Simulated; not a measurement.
This input was run:

```
crystal:
  lattice:
    - [2.9166251, 0.0, 0.0]
    - [0.0, 2.9166251, 0.0]
    - [0.0, 0.0, 7.4533475]
  atoms:
    - { symbol: Li, position: [0.5, 0.5, 0.79467] }
    - { symbol: Li, position: [0.0, 0.0, 0.5] }
    - { symbol: Li, position: [0.5, 0.5, 0.20533] }
    - { symbol: Pt, position: [0.0, 0.0, 0.0] }
basis:
  ecutwfc: 500
kpoints:
  mp_grid: { grid: [16, 16, 6] }
  band_path:
    path:
      - [[0.0, 0.0, 0.0], [0.0, 0.5, 0.0], [0.5, 0.5, 0.0], [0.0, 0.0, 0.0], [0.0, 0.0, 0.5], [0.0, 0.5, 0.5], [0.5, 0.5, 0.5], [0.0, 0.0, 0.5]]
      - [[0.0, 0.5, 0.0], [0.0, 0.5, 0.5]]
      - [[0.5, 0.5, 0.0], [0.5, 0.5, 0.5]]
    npoints: 14
hamiltonian:
  xc: r2scan
scf:
  occupations: { method: gaussian, width: 0.1 }
  n_extra_bands: 10
output:
  forces: true
  stress: true
  eigenvalues: true
  populations: true
  dos: { projected: true, de: 0.02, nscf_kmesh: { grid: [20, 20, 8] } }
  bader: true
  write_density: true
  write_potential: true
  elf: true
  volumetric_format: npy
```

Run as:
```bash
dft run input.yaml --threads 1 --pin off --max-ram 3072MiB --backend cpu --events-out ev --progress --plain --runs-dir out
```

Predict the main features of the band structure and density of states. The path is Γ–X–M–Γ–Z–R–A–Z|X–R|M–A.

A metal: 4 bands cross the Fermi level along this path. At Z the nearest levels lie 0.62 eV below and 1.17 eV above the Fermi level. The density of states at the Fermi level is about 1.3 per eV and cell (mean within 0.25 eV), or 0.31 per atom. By projected weight, the states within 0.3 eV of the Fermi level are Li (65 %) and Pt (35 %); the projections cover about 85 % of the total there.

The structure is an invented one, so it need not be a known or stable phase. Spin-orbit coupling is left out, which matters for Pt.

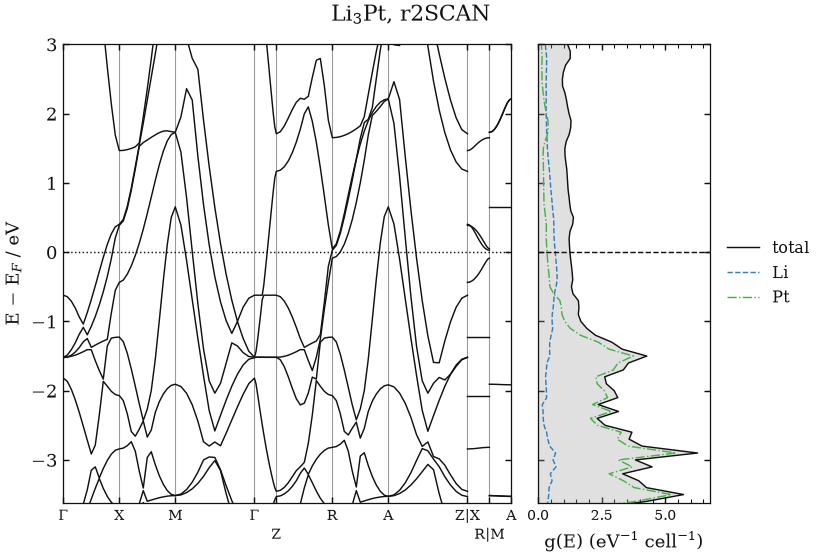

Band structure and density of states. Energies are counted from the Fermi level. The partial curves are projected on Löwdin-orthogonalised atomic shells; they sum to less than the total at higher energies, where shells without a projector contribute.

Time and hardware: the r2SCAN single point behind this (4 atoms in its input) took 1.7 min of wall time on one thread of Arm Neoverse V2, with a peak memory of 0.73 GiB. The host was shared, so the time is rough. The program was a development build.
